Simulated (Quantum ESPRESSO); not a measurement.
## FePt (c/a = 1.530) with spin–orbit coupling along several axes: collinear run on scalar-relativistic files

Quantum ESPRESSO 7.5; PBE; plane waves with PseudoDojo 0.4.1 SR PBE standard potentials, then spin–orbit coupling on the fully relativistic files of the same set.

pw.in reads:

```
&CONTROL
  calculation = 'scf'
  prefix = 'pwscf'
  outdir = './tmp'
  pseudo_dir = './pseudo'
  disk_io = 'low'
/
&SYSTEM
  ibrav = 0
  celldm(1) = 8
  nat = 2
  ntyp = 2
  ecutwfc = 76
  nbnd = 26
  occupations = 'smearing'
  smearing = 'fd'
  degauss = 0.00367493
  nspin = 2
  starting_magnetization(1) = 0.175
  starting_magnetization(2) = 0
/
&ELECTRONS
  conv_thr = 4d-11
  electron_maxstep = 150
  mixing_beta = 0.3
/
ATOMIC_SPECIES
Fe     55.8450 Fe.upf
Pt    195.0840 Pt.upf
CELL_PARAMETERS alat
   0.6191106556553    0.0000000000000    0.0000000000000
   0.0000000000000    0.6191106556553    0.0000000000000
   0.0000000000000    0.0000000000000    0.9472346685993
ATOMIC_POSITIONS crystal
Fe      0.0000000000    0.0000000000    0.0000000000
Pt      0.5000000000    0.5000000000    0.5000000000
K_POINTS automatic
10 10 10 0 0 0
```

Started as:

```console
> OMP_NUM_THREADS=1 mpirun -n 4 pw.x -nk 4 -in pw.in > pw.out
```

Before running it: what should come out for the spin moment in the atom's sphere?

The site moments add up to 3.31 μB, near the cell's 3.23 μB; the space between the atoms is polarised against them.

Spin moment in the atom's sphere by atom:

| atom | spin moment in the atom's sphere (μB) |
| --- | --- |
| Fe1 | 3.00 |
| Pt2 | 0.31 |

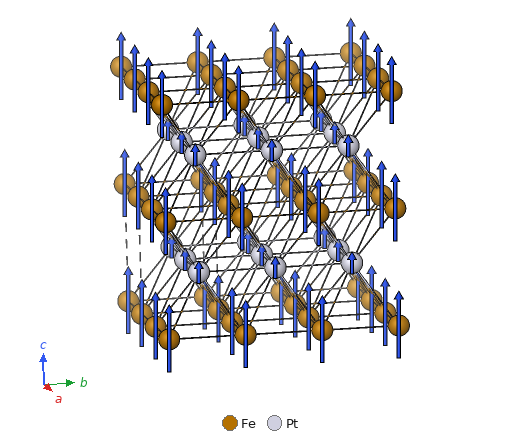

Spin moment in the atom's sphere as arrows, the longest 3.00 μB. Up and down stand for the sign. Arrows give size and sign along the axis of quantisation, drawn up and down the page. Each arrow also spans its atom, so small moments look longer than they are. 3×3×2 cells are drawn. Some periodic images of atoms are drawn too.

This step gave:

```
magnetization          : 3.227 μB
absolute magnetization : 3.441 μB
final state            : ferromagnetic
```

Measured cost of this study's runs, whether or not they are used above (Quantum ESPRESSO's pw.x, FePt, 2 atoms, cutoff 1034 eV), all on 4 MPI ranks of Arm Neoverse V1, shared host:

| run | level | k-mesh | runs | wall time |
| --- | --- | --- | --- | --- |
| SCF | PBE, spin-polarised | 10×10×10 | 2 | 72 s each |
| states at fixed density | PBE, spin-orbit | 10×10×10 | 2 | 1.7 to 2.7 min each |
| states at fixed density | PBE, spin-orbit | 14×14×14 | 2 | 3.7 to 6.5 min each |

Each time is that of one step. Some steps read the files of earlier runs, which need not all be listed here.

[Logs and program files are shortened in this print: banners, set-up blocks, solver, clock and traceback lines can be left out without a mark of their own.]

[Logs are printed without paths, hosts, clocks, repeated set-up lines and the standing remarks that a program may print on its own settings, such as how far it seeks lower states.]

[Hosts, paths, dates, database ids (printed as entryN), source tags and the programs' standing remarks are cut or masked in the printed files.]

[Where a cell is said to come from a database of computed structures, the database is the Materials Project.]
